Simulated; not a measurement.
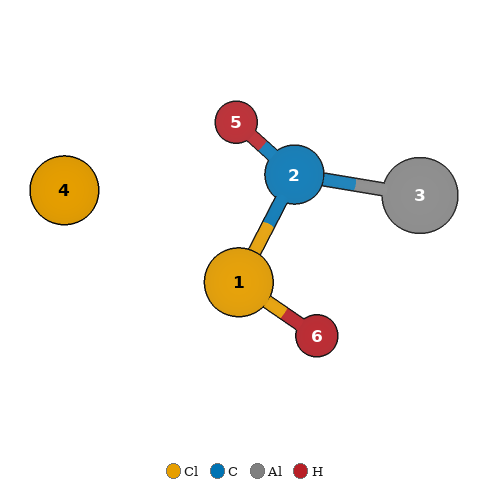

The atoms are numbered. State: charge −1, singlet. Computed geometry: PBE0-D4/def2-TZVPD optimisation. No frequency run is at hand to confirm it as a minimum.

Estimate the angles C2–Cl1–H6, Cl1–C2–Al3, Cl1–C2–H5, Al3–C2–H5.

```csv
angle,degrees
C2–Cl1–H6,92.2
Cl1–C2–Al3,113.8
Cl1–C2–H5,100.5
Al3–C2–H5,145.6
```

Run time: the PBE0-D4/def2-TZVPD run behind this (6 atoms in its input) took 54 s of wall time on 2 threads of Arm Neoverse V1. The host was shared, so the time is rough. The program was a development build.
